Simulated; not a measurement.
```xyz
21
charge 0, multiplicity 1
Si   -0.3835   -0.0487   -0.6686
Si    1.8873   -0.4064   -0.2044
Si   -1.6229   -0.4189    1.2822
Si   -0.9789   -1.7248   -2.1893
C    -0.6511    1.6738   -1.3856
H     1.2027    1.8340    2.6760
Cl    0.9271    2.9631    2.1175
H     1.8669   -0.5201    2.4356
F     1.6499    0.0128    3.1714
H     2.0212   -1.3085    0.9950
H     2.6102   -1.1118   -1.2961
H     2.6146    0.8474    0.1255
H    -3.0751   -0.4198    0.9528
H    -1.2631   -1.7547    1.8322
H    -1.3684    0.6165    2.3164
H    -2.4337   -1.6740   -2.5012
H    -0.6637   -3.0609   -1.6138
H    -0.2181   -1.5687   -3.4602
H    -1.7074    1.8300   -1.6153
H    -0.0778    1.8083   -2.3052
H    -0.3365    2.4310   -0.6648
```

The geometry was computed by an optimisation with PBE0-D4/def2-TZVP.

What structure does this define?

Formula CH₁₄ClFSi₄. Judged by distances it falls into 3 fragments: CH12Si4, HCl, HF. This geometry has C1 symmetry. Coordination: 4 Si tetrahedral; 1 C tetrahedral.

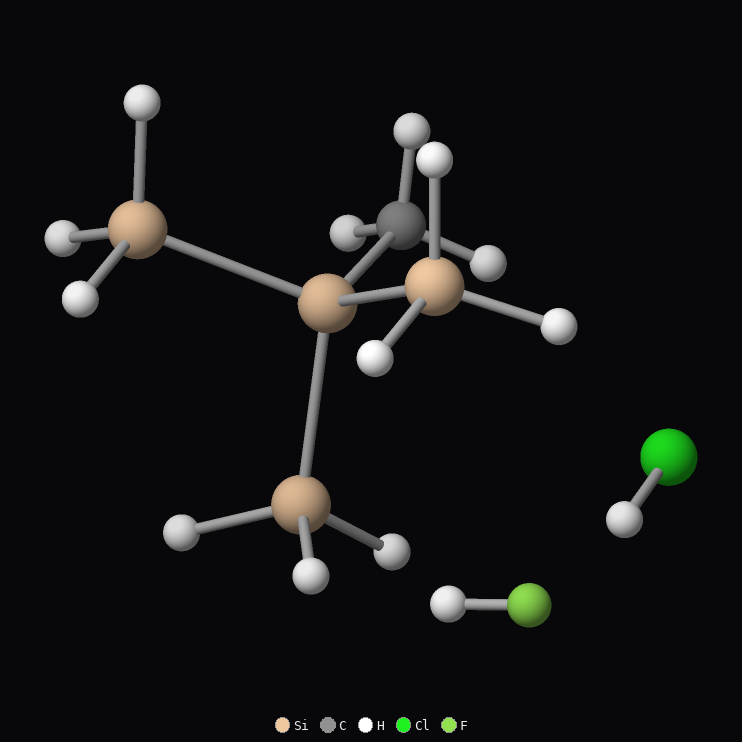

Timing: the PBE0-D4/def2-TZVPP run behind this (21 atoms in its input) took 5.5 s of wall time on one NVIDIA H100 GPU, with 4 threads of AMD EPYC 7R13. The host and GPU were shared, so the time is rough. The program was a development build.
